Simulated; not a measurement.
# Mg on Pt(100): the work function

The potential energy of an electron, averaged over planes parallel to the surface, for a clean slab of Pt(100) and one with Mg on its upper face (PBE). Zero is each slab's Fermi level.

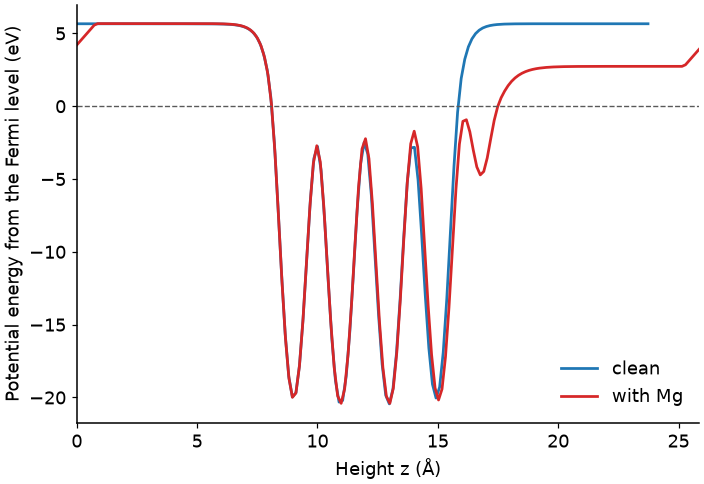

There is one Mg atom to 15.4 Å² of surface. Mg lowers the work function of the covered face from 5.66 to 2.73 eV; the bare lower face of the same slab stays at 5.67 eV. A drop means that the layer carries a dipole with its positive end outwards, of 0.25 e Å for each adsorbate. The slopes at the cell's edges are the counter-step of the dipole correction.

Values given without a source come from calculations.

What the underlying runs cost (PBE, cutoff 420 eV), all on 4 threads of Arm Neoverse V1, shared host:

| run | formula | atoms | k-mesh | wall time |
| --- | --- | --- | --- | --- |
| relaxation of atoms | Pt | 4 | 12×12×1 | 24 s |
| relaxation of atoms and DOS | MgPt8 | 18 | 6×6×1 | 3.6 min |
